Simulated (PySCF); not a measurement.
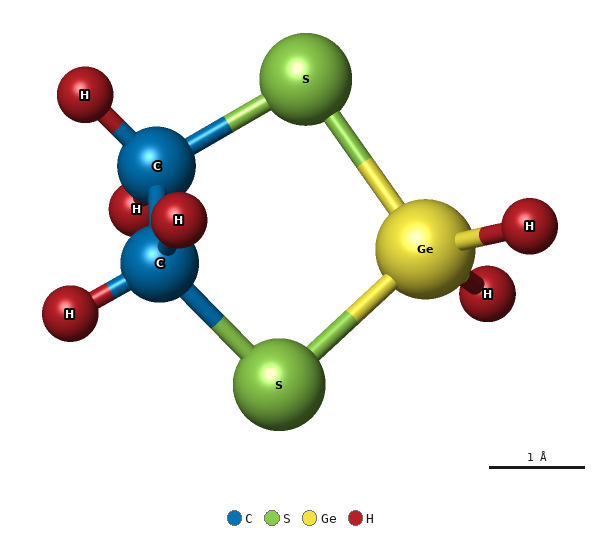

**Figure 1.** The structure (ball-and-stick view, seen at a tilt). Sticks mark near contacts. Bond lengths as drawn: C–C 1.51 Å, C–H 1.09 Å, C–S 1.84 Å, Ge–H 1.52 Å and Ge–S 2.22 Å.

**Run report: C2H6GeS2, excited-state calculation**

The run: excited-state calculation of C2H6GeS2, SMILES C1C[S][GeH2][S]1. Method and program: TDDFT B97-2/def2-SVPD, vertical, gas phase, core orbitals frozen in the response (PySCF 2.14.0).

The run did not end well. The geometry comes from this level: GFN2-xTB.

## Input file
```
{"job": {"kind": "uv", "xc": "B97-2", "basis": "def2-SVPD", "nstates": 25, "ntriplets": 2, "tda": false, "max_iter": 2, "scf": {"max_cycle": 68}}, "charge": 0, "multiplicity": 1}
C     -0.796909    -1.012862    -0.182196
C     -1.206457     0.343608     0.341865
S      0.143663     1.141997     1.295808
Ge     1.736214     0.579807    -0.144628
S      0.606137    -0.893740    -1.360312
H     -0.509076    -1.678724     0.631434
H     -1.612361    -1.464135    -0.747165
H     -2.036910     0.245907     1.040777
H     -1.495037     1.009526    -0.471379
H      2.942184     0.004566     0.577773
H      2.233976     1.726721    -1.007941
```

The first line tells a small driver script what to run in PySCF; the rest is the geometry in Å.

Hardware: 1 CPU thread, shared host.

Command:
```bash
OMP_NUM_THREADS=1 python <driver script> task.json out
```

## Log
```
final grid: 91184 points
cycle   1  E = -2953.2417831739  dE = -1.551e-01  |g| = 3.746e-01  |ddm| = 4.196e+00
cycle   2  E = -2953.2279334817  dE =  1.385e-02  |g| = 4.747e-01  |ddm| = 1.142e+00
cycle   3  E = -2953.2727221835  dE = -4.479e-02  |g| = 3.504e-02  |ddm| = 6.225e-01
cycle   4  E = -2953.2730509088  dE = -3.287e-04  |g| = 1.704e-02  |ddm| = 1.057e-01
cycle   5  E = -2953.2731450547  dE = -9.415e-05  |g| = 5.790e-03  |ddm| = 3.748e-02
cycle   6  E = -2953.2731536205  dE = -8.566e-06  |g| = 1.273e-03  |ddm| = 8.379e-03
cycle   7  E = -2953.2731540439  dE = -4.234e-07  |g| = 3.725e-04  |ddm| = 2.996e-03
cycle   8  E = -2953.2731540875  dE = -4.356e-08  |g| = 5.688e-05  |ddm| = 8.808e-04
cycle   9  E = -2953.2731540882  dE = -7.094e-10  |g| = 1.533e-05  |ddm| = 1.154e-04
converged SCF energy = -2953.2731540882

Static polarisability (au): isotropic 91.919, principal 74.401 98.836 102.519

Singlet excitations
state   eV       nm        f      main configurations
  1   5.0391    246.0   0.00776   H->L 0.97
  2   5.0487    245.6   0.00115   H-1->L 0.97
  3   5.5291    224.2   0.00270   H->L+1 0.98
  4   5.6059    221.2   0.01136   H-1->L+1 0.98
  5   6.1674    201.0   0.00166   H->L+2 0.99
  6   6.1751    200.8   0.00205   H-1->L+2 0.99
  7   6.6157    187.4   0.00248   H-1->L+3 0.90
  8   6.6206    187.3   0.03042   H->L+3 0.88
  9   6.7779    182.9   0.00264   H-1->L+4 0.89
 10   6.7808    182.8   0.00389   H->L+4 0.90
 11   6.8351    181.4   0.03863   H-2->L 0.69, H-1->L+5 0.15
 12   7.0415    176.1   0.00270   H->L+5 0.87
 13   7.0990    174.7   0.11561   H-1->L+5 0.63, H->L+6 0.17, H-2->L 0.11
 14   7.1950    172.3   0.00398   H-2->L+1 0.91
 15   7.2111    171.9   0.02183   H->L+6 0.79, H-1->L+5 0.17
 16   7.2297    171.5   0.00211   H-1->L+6 0.91
 17   7.4140    167.2   0.00046   H->L+7 0.49, H-3->L 0.38
 18   7.4853    165.6   0.00911   H-1->L+7 0.69, H-2->L+2 0.19
 19   7.6102    162.9   0.00012   H->L+8 0.62, H->L+7 0.20
 20   7.6301    162.5   0.01134   H-1->L+8 0.75, H->L+9 0.15
 21   7.6912    161.2   0.05132   H->L+9 0.73, H-1->L+8 0.08
 22   7.7339    160.3   0.04657   H-1->L+9 0.53, H-3->L 0.24
 23   7.7550    159.9   0.02830   H-1->L+9 0.36, H->L+8 0.21, H-3->L 0.18
 24   7.8128    158.7   0.09599   H-3->L+1 0.79, H-2->L+2 0.12
 25   7.8289    158.4   0.11426   H-2->L+2 0.53, H-1->L+7 0.13, H-1->L+8 0.08

Triplet excitations (Tamm-Dancoff, eV): 4.7661 4.7711
```

## What the run reported

| quantity | value |
| --- | --- |
| outcome | not converged |
| total energy | −2953.273154 hartree |
| HOMO | −6.79 eV |
| LUMO | −0.57 eV |
| dipole moment | 1.14 D |
| mean polarisability | 91.92 a.u. |
| lowest singlet excitation | 5.04 eV |
| wall time | 37 s |
| peak memory | 0.76 GiB |

Some settings of this run were drawn to be unusual or wrong. The run did not converge. At least one of its steps failed, so the values that rest on that step are not results. Spin–orbit coupling is left out, which matters for the heavy atoms. Checks after the run noted: response equations did not converge.

Hardware: one thread of Intel Xeon at 2.7 GHz. The machine was shared with other jobs.
